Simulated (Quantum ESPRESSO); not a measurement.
# In2Te2, 1 layer, stepped through the field along the normal, part 2 of 4

Wanted: a table for In2Te2, 1 layer against the field along the normal, and what can be fitted to it.

Quantum ESPRESSO 7.5; plane-wave DFT, PBE, GBRV ultrasoft pseudopotentials.

So far. Step 2 (Variable-cell relaxation of the reference):  The last row is no step: it is a fresh SCF in the final cell with a new plane-wave basis, +1 meV from the row before.

## Step 3: Self-consistent run, 0 V/Å

The self-consistent run of this member.

Level of this step: plane-wave DFT, PBE, GBRV ultrasoft pseudopotentials (Quantum ESPRESSO 7.5).

Contents of m0.scf.in:

```
&control
  prefix = 'm0.scf'
  outdir = './out'
  pseudo_dir = './pseudo'
  calculation = 'scf'
  tprnfor = .true.
  tefield = .true.
  dipfield = .true.
/
&system
  ibrav = 0
  nat = 4
  ntyp = 2
  ecutwfc = 40
  ecutrho = 200
  occupations = 'smearing'
  smearing = 'fd'
  degauss = 0.002
  edir = 3
  emaxpos = 0.97
  eopreg = 0.04
  eamp = 0.0
  nbnd = 25
/
&electrons
  conv_thr = 1e-09
  mixing_beta = 0.4
  electron_maxstep = 120
  mixing_mode = 'plain'
/
ATOMIC_SPECIES
  Te  127.6000  te_pbe_v1.uspp.F.UPF
  In  114.8180  in_pbe_v1.4.uspp.F.UPF
CELL_PARAMETERS angstrom
  4.31414513400000 0.00000000000000 0.00000000000000
  -2.15707256700000 3.73615928200000 0.00000000000000
  0.00000000000000 0.00000000000000 22.29933350300000
ATOMIC_POSITIONS crystal
  Te  0.333333333300 0.666666666700 0.374384776300
  In  0.000000000000 0.000000000000 0.437494198400
  In  0.000000000000 0.000000000000 0.562505801600
  Te  0.333333333300 0.666666666700 0.625615223700
K_POINTS automatic
  6 6 1 0 0 0
```

Launch:

```console
OMP_NUM_THREADS=1 mpirun -n 4 pw.x -nk 2 -in m0.scf.in > m0.scf.out
```

Output:

```text
[banner, memory and clock lines left out]
Program PWSCF v.7.5 starts
[citation notice left out]

[...]
bravais-lattice index     =            0
     lattice parameter (alat)  =       8.1526  a.u.
     unit-cell volume          =    2425.5410 (a.u.)^3
     number of atoms/cell      =            4
     number of atomic types    =            2
     number of electrons       =        38.00
     number of Kohn-Sham states=           25
     kinetic-energy cutoff     =      40.0000  Ry
     charge density cutoff     =     200.0000  Ry
     scf convergence threshold =      1.0E-09
     mixing beta               =       0.4000
     number of iterations used =            8  plain     mixing
     Exchange-correlation=  SLA  PW   PBX  PBC
                           (   1   4   3   4   0   0   0)

[...]
PseudoPot. # 1 for Te read from file:
     ./pseudo/te_pbe_v1.uspp.F.UPF
     Pseudo is Ultrasoft + core correction, Zval =  6.0
     Generated by new atomic code, or converted to UPF format
     Using radial grid of  891 points,  5 beta functions with:
                l(1) =   0
                l(2) =   0
                l(3) =   1
                l(4) =   1
                l(5) =   2
     Q(r) pseudized with  6 coefficients,  rinner =    1.800   1.800   1.800
                                                       1.800   1.800

     PseudoPot. # 2 for In read from file:
     ./pseudo/in_pbe_v1.4.uspp.F.UPF
     Pseudo is Ultrasoft + core correction, Zval = 13.0
     Generated by new atomic code, or converted to UPF format
     Using radial grid of  889 points,  6 beta functions with:
                l(1) =   0
                l(2) =   0
                l(3) =   1
                l(4) =   1
                l(5) =   2
                l(6) =   2
     Q(r) pseudized with  6 coefficients,  rinner =    1.400   1.400   1.400
                                                       1.400   1.400

     atomic species   valence    mass     pseudopotential
     Te                6.00   127.60000     Te( 1.00)
     In               13.00   114.81800     In( 1.00)

     No symmetry found

[...]
number of k points=    20  Fermi-Dirac smearing, width (Ry)=  0.0020
[...]
Dense  grid:   115977 G-vectors     FFT dimensions: (  40,  40, 192)

     Smooth grid:    83125 G-vectors     FFT dimensions: (  36,  36, 180)

     Initial potential from superposition of free atoms

     starting charge      34.9996, renormalised to      38.0000

     negative rho (up, down):  3.452E-04 0.000E+00

     Adding external electric field

     Computed dipole along edir(3) :
        Dipole                0.0000 Ry au,          0.0000 Debye
        Dipole field          0.0000 Ry au,

        Potential amp.       -0.0000 Ry
        Total length         40.4540 bohr

     Starting wfcs are   26 randomized atomic wfcs

     per-process dynamical memory:    62.9 Mb

     Self-consistent Calculation

     iteration #  1     ecut=    40.00 Ry     beta= 0.40
     Davidson diagonalization with overlap
     ethr =  1.00E-02,  avg # of iterations =  3.9

     negative rho (up, down):  1.990E-04 0.000E+00

     Adding external electric field

     Computed dipole along edir(3) :
        Dipole                0.0004 Ry au,          0.0010 Debye
        Dipole field          0.0000 Ry au,

        Potential amp.       -0.0002 Ry
        Total length         40.4540 bohr

     total energy              =    -319.16638678 Ry
     estimated scf accuracy    <       4.11980994 Ry

     iteration #  2     ecut=    40.00 Ry     beta= 0.40
[...]
negative rho (up, down):  1.517E-04 0.000E+00

[...]
Dipole               -0.0002 Ry au,         -0.0006 Debye
[...]
total energy              =    -319.99417271 Ry
     estimated scf accuracy    <       0.16462545 Ry

     iteration #  3     ecut=    40.00 Ry     beta= 0.40
[...]
negative rho (up, down):  1.753E-04 0.000E+00

[...]
Dipole                0.0005 Ry au,          0.0014 Debye
[...]
total energy              =    -320.03132186 Ry
     estimated scf accuracy    <       0.13414200 Ry

     iteration #  4     ecut=    40.00 Ry     beta= 0.40
[...]
negative rho (up, down):  2.175E-04 0.000E+00

[...]
Dipole               -0.0036 Ry au,         -0.0092 Debye
[...]
total energy              =    -320.04741958 Ry
     estimated scf accuracy    <       0.00777870 Ry

     iteration #  5     ecut=    40.00 Ry     beta= 0.40
[...]
c_bands:  1 eigenvalues not converged
[...]
negative rho (up, down):  1.640E-04 0.000E+00

[...]
Dipole                0.0134 Ry au,          0.0340 Debye
[...]
total energy              =    -320.04810910 Ry
     estimated scf accuracy    <       0.00013710 Ry

     iteration #  6     ecut=    40.00 Ry     beta= 0.40
[...]
negative rho (up, down):  1.320E-04 0.000E+00

[...]
Dipole               -0.0026 Ry au,         -0.0065 Debye
[...]
total energy              =    -320.04818042 Ry
     estimated scf accuracy    <       0.00033608 Ry

[...]
iteration #  9     ecut=    40.00 Ry     beta= 0.40
[...]
negative rho (up, down):  1.155E-04 0.000E+00

[...]
Dipole                0.0001 Ry au,          0.0001 Debye
[...]
total energy              =    -320.04821681 Ry
     estimated scf accuracy    <       0.00000039 Ry

     iteration # 10     ecut=    40.00 Ry     beta= 0.40
[...]
negative rho (up, down):  1.144E-04 0.000E+00

[...]
Dipole               -0.0000 Ry au,         -0.0000 Debye
[...]
total energy              =    -320.04821687 Ry
     estimated scf accuracy    <       0.00000001 Ry

     iteration # 11     ecut=    40.00 Ry     beta= 0.40
[...]
negative rho (up, down):  1.139E-04 0.000E+00

[...]
Dipole               -0.0000 Ry au,         -0.0000 Debye
[...]
total energy              =    -320.04821689 Ry
     estimated scf accuracy    <          3.9E-09 Ry

     iteration # 12     ecut=    40.00 Ry     beta= 0.40
[...]
negative rho (up, down):  1.135E-04 0.000E+00

[...]
Dipole                0.0000 Ry au,          0.0001 Debye
[...]
End of self-consistent calculation

          k = 0.0000 0.0000 0.0000 ( 10399 PWs)   bands (ev):

   -15.4623 -15.2866 -15.2866 -15.2003 -15.2003 -15.1870 -15.1870 -15.0344
   -15.0344 -14.9224 -12.2400 -12.1178  -6.3613  -4.1790  -1.5268  -1.5268
    -1.4144  -1.4144  -1.3137   0.3371   1.2122   2.6627   2.6627   3.8497
     3.8497

          k = 0.0000 0.1925 0.0000 ( 10344 PWs)   bands (ev):

   -15.4578 -15.3105 -15.2868 -15.2051 -15.2042 -15.1908 -15.1768 -15.0478
   -15.0358 -14.9091 -12.0277 -11.9129  -6.3005  -4.3294  -2.7809  -2.5201
    -1.8691  -1.7158  -1.2824   1.1277   1.5511   2.6739   2.9807   3.2417
     3.9450

[...]
the Fermi energy is    -0.5423 ev

!    total energy              =    -320.04821688 Ry
     estimated scf accuracy    <          1.9E-10 Ry
     smearing contrib. (-TS)   =      -0.00000000 Ry
     internal energy E=F+TS    =    -320.04821688 Ry

     The total energy is F=E-TS. E is the sum of the following terms:
     one-electron contribution =   -1163.62751398 Ry
     hartree contribution      =     596.18807067 Ry
     xc contribution           =    -104.41587463 Ry
     ewald contribution        =     351.80710105 Ry
     electric field correction =       0.00000000 Ry

     convergence has been achieved in  12 iterations

     negative rho (up, down):  1.135E-04 0.000E+00

     Forces acting on atoms (cartesian axes, Ry/au):

     atom    1 type  1   force =     0.00000003    0.00000029   -0.00332672
     atom    2 type  2   force =    -0.00000009   -0.00000006   -0.00210578
     atom    3 type  2   force =     0.00000007   -0.00000045    0.00211245
     atom    4 type  1   force =     0.00000000    0.00000022    0.00332005

     Total force =     0.005567     Total SCF correction =     0.000063

[...]
```

Run time: 21 s. Hardware: 4 MPI ranks of AMD EPYC 9B45 (Zen 5), shared host; peak memory 0.45 GiB; 83 s of CPU time.

This step gave:

| Property | Result |
| --- | --- |
| free energy | -4354.4778 eV |
| Fermi energy | -0.5423 eV |
| dipole along the normal | 2.08e-5 e·Å |
| valence top, on the run's zero | -1.282 eV |
| conduction bottom, on the run's zero | 0.3371 eV |
| gap by band count | 1.620 eV |

## Step 4: Potential by pp.x, 0 V/Å

plot_num = 11 writes the bare and Hartree potential, from which vacuum levels or, in a crystal, the mean potential are read.

Contents of m0.pot.in:

```
&inputpp
  prefix = 'm0.scf'
  outdir = './out'
  filplot = 'm0.pot.dat'
  plot_num = 11
/
```

Launch:

```console
OMP_NUM_THREADS=1 mpirun -n 4 pp.x -in m0.pot.in > m0.pot.out
```

Output:

```text
[banner, memory and clock lines left out]
Program POST-PROC v.7.5 starts

          URL

     ./out/m0.scf.save/

     IMPORTANT: XC functional enforced from input :
     Exchange-correlation= PBE
                           (   1   4   3   4   0   0   0)
     Any further DFT definition will be discarded
     Please, verify this is what you really want

     negative rho (up, down):  1.135E-04 0.000E+00

     Adding external electric field

     Computed dipole along edir(3) :
        Dipole                0.0000 Ry au,          0.0001 Debye
        Dipole field          0.0000 Ry au,

        Potential amp.       -0.0000 Ry
        Total length         40.4540 bohr

     Calling punch_plot, plot_num =  11

     Adding external electric field

     Computed dipole along edir(3) :
        Dipole                0.0000 Ry au,          0.0001 Debye
        Dipole field          0.0000 Ry au,

        Potential amp.       -0.0000 Ry
        Total length         40.4540 bohr

     Writing data to file  m0.pot.dat
     Message from routine chdens:
     namelist plot not found or invalid, exiting
```

Elapsed: 1.4 s, on 4 MPI ranks; peak memory 0.13 GiB; 4.9 s of CPU time.

Numbers from this step:

* slope of the potential above: 8.63e-5 eV/Å
* upper vacuum line continued to the top atoms, over the valence top: 5.473 eV
* slope of the potential below: -6.70e-5 eV/Å
* lower vacuum line continued to the bottom atoms, over the valence top: 5.473 eV
* vacuum level at the upper face over the valence top of the mesh: 5.473 eV
* vacuum level at the lower face over the valence top of the mesh: 5.473 eV

The potential energy, planar mean oscillates, so the rows of the table below give means over windows of 1 Å about each position, cut where the curve ends. Its maxima inside the range that stand out by 2 % of the span (Å: eV): 8.4: 15.9, 11.1: 3.16, 13.9: 15.9. Its minima: 7.4: 2.66, 9.6: -7.71, 12.7: -7.71, 14.9: 2.66.

Electrostatic potential energy of an electron, with the sawtooth; zero at the highest filled level of the SCF mesh. The potential energy, planar mean by z; means over each step:

```tsv
z (Å)	potential energy, planar mean (eV)
0	5.47
1	5.47
2	5.47
3	5.47
4	5.47
5	5.47
6	5.38
7	4.16
8	11.0
9	1.90
10	-5.51
11	2.26
12	-2.98
13	-3.78
14	12.9
15	4.14
16	5.26
17	5.46
18	5.47
19	5.47
20	5.47
21	5.47
22	5.47
```

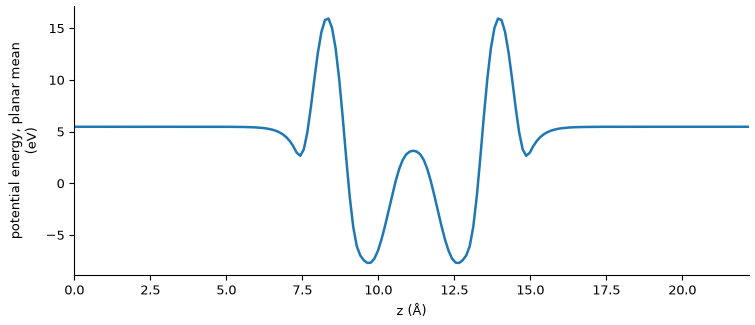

Potential energy, planar mean, plotted against z.

[end of part 2 of 4]

[Logs are printed without paths, hosts, clocks, repeated set-up lines and the standing remarks that a program may print on its own settings, such as how far it seeks lower states.]

[Hosts, paths, dates, database ids (printed as entryN), source tags and the programs' standing remarks are cut or masked in the printed files.]

[Maps of the electrostatic potential energy from the unnamed code leave out the sawtooth potential of an applied field or a dipole correction, so their vacuum need not be flat; planar profiles and work functions include it.]
